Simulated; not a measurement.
Consider WSeS (slab).

Input file:

```
crystal:
  lattice:
    - [3.2215140544, 0.0, 0.0]
    - [-1.6107570272, 2.7899130098, 0.0]
    - [0.0, 0.0, 24.022019392]
  atoms:
    - { symbol: W, position: [0.0, 0.0, 0.2588655007] }
    - { symbol: S, position: [0.3333333333, 0.6666666667, 0.3230789872] }
    - { symbol: Se, position: [0.3333333333, 0.6666666667, 0.1873281312] }
    - { symbol: W, position: [0.6666666667, 1.5, 0.5286600417] }
    - { symbol: S, position: [0.3333333333, 0.8333333333, 0.5928735282] }
    - { symbol: Se, position: [0.3333333333, 0.8333333333, 0.4571226722] }
basis:
  ecutwfc: 420
kpoints:
  mp_grid: { grid: [9, 9, 1] }
hamiltonian:
  xc: pbe
  dispersion: d3bj
scf:
  occupations: { method: gaussian, width: 0.05 }
output:
  forces: true
  eigenvalues: true
  write_density: true
  write_potential: true
  elf: true
  volumetric_format: npy
efield:
  axis: 3
  dipole_correction: true
  ramp_width: 0.04
```

Run with:

```sh
dft run input.yaml --threads 1 --pin off --max-ram 3072MiB --backend cpu --events-out ev --progress --plain --runs-dir out
```

Computed with an electronic-structure code, DFT PBE+D3(BJ), scalar-relativistic, plane waves, PAW.

Predict the valence pseudo-density and electron localisation function between the atoms.

W–S (2.42 Å): ρ is about 0.62 e/Å³ halfway; the ELF peaks at about 0.85 in the valence shell of S, 0.8 Å from its nucleus, and is about 0.50 at the midpoint.
W–Se (2.53 Å): the density is about 0.55 e/Å³ at the midpoint; the ELF is about 0.55 at the midpoint.

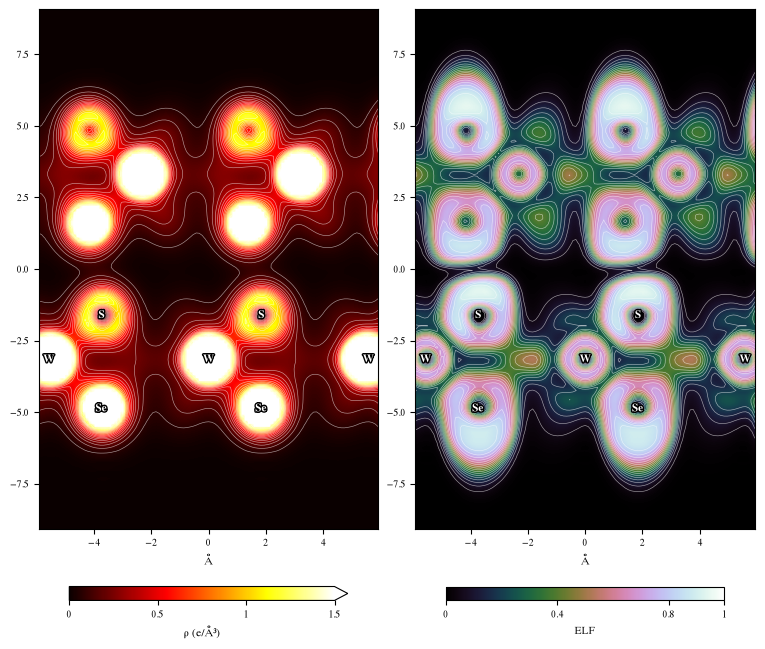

Computed valence pseudo-density and electron localisation function on the (110) plane of the calculation cell, a cut from vacuum to vacuum, in this order. Atoms just off the plane (W, 0.3 Å away, S, 0.3 Å away and Se, 0.3 Å away) can leave unmarked features too.

The density is the valence pseudo-density of a PAW calculation; it isn't the true density close to the nuclei.

Timing: the PBE+D3(BJ) single point behind this (6 atoms in its input) took 25 s on one thread of Intel Xeon 6975P-C (Granite Rapids), with a peak memory of 0.64 GiB. The host was shared, and the program was a development build.
